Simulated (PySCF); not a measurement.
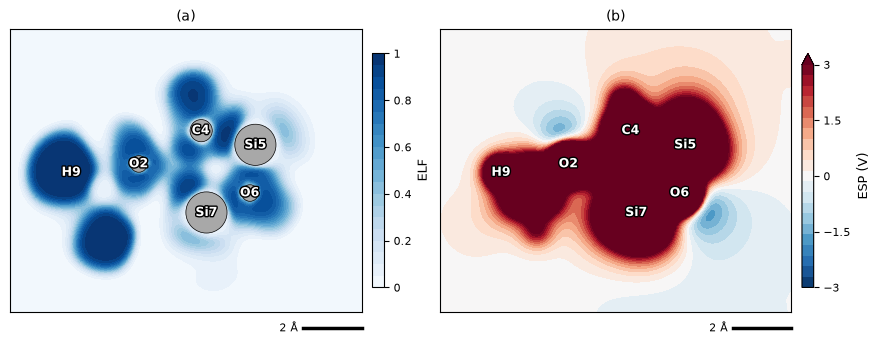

Figure. C₂H₉ClO₂Si₃. (a) electron localisation function; (b) molecular electrostatic potential on the plane of atoms C4, Si5 and O6. Grey discs cover the atomic cores in the ELF map.

Geometry: GFN2-xTB.

Level of theory: PBE0/pcSseg-1, SCF density, gas phase, non-relativistic (PySCF).

```json
{"atom": "Si", "x (Å)": "2.8805", "y (Å)": "0.0090", "z (Å)": "0.0703"}
{"atom": "O", "x (Å)": "1.4235", "y (Å)": "-0.4074", "z (Å)": "-0.4845"}
{"atom": "C", "x (Å)": "0.1731", "y (Å)": "-0.3092", "z (Å)": "0.1528"}
{"atom": "C", "x (Å)": "-0.8629", "y (Å)": "-1.1485", "z (Å)": "-0.6111"}
{"atom": "Si", "x (Å)": "-2.5842", "y (Å)": "-0.4381", "z (Å)": "-0.2117"}
{"atom": "O", "x (Å)": "-2.1206", "y (Å)": "1.0961", "z (Å)": "0.1799"}
{"atom": "Si", "x (Å)": "-0.5397", "y (Å)": "1.4728", "z (Å)": "0.2934"}
{"atom": "Cl", "x (Å)": "-0.2158", "y (Å)": "2.2881", "z (Å)": "2.0818"}
{"atom": "H", "x (Å)": "3.6736", "y (Å)": "-0.3456", "z (Å)": "-1.0955"}
{"atom": "H", "x (Å)": "3.2308", "y (Å)": "-0.7578", "z (Å)": "1.2709"}
{"atom": "H", "x (Å)": "2.9382", "y (Å)": "1.4350", "z (Å)": "0.4126"}
{"atom": "H", "x (Å)": "0.2728", "y (Å)": "-0.7239", "z (Å)": "1.1694"}
{"atom": "H", "x (Å)": "-0.7404", "y (Å)": "-2.2078", "z (Å)": "-0.3876"}
{"atom": "H", "x (Å)": "-0.6522", "y (Å)": "-1.0308", "z (Å)": "-1.6767"}
{"atom": "H", "x (Å)": "-3.4682", "y (Å)": "-0.2909", "z (Å)": "-1.3583"}
{"atom": "H", "x (Å)": "-3.2011", "y (Å)": "-0.9972", "z (Å)": "0.9859"}
{"atom": "H", "x (Å)": "-0.2143", "y (Å)": "2.3683", "z (Å)": "-0.8016"}
```

What do the fields say about this system?

Answer. The section cuts through O, C, Si and H sites.
Si–O (1.63 Å): the ELF peaks at about 0.85 between the atoms: a shared but strongly polarised pair.
C–Si (1.90 Å): the ELF peaks at about 0.95 between the atoms (a covalent bond).
The ELF also peaks beside O6 and O2, away from the bonds: lone-pair regions.
Outside the dense part of the molecule the potential is most negative (−1.7 V) near O6.

Run time: the PBE0/pcSseg-1 NMR shielding run behind this (17 atoms in its input) took 55 s on one thread of Arm Neoverse V1, with a peak memory of 0.89 GiB. The host was shared with other jobs, which can slow a run.
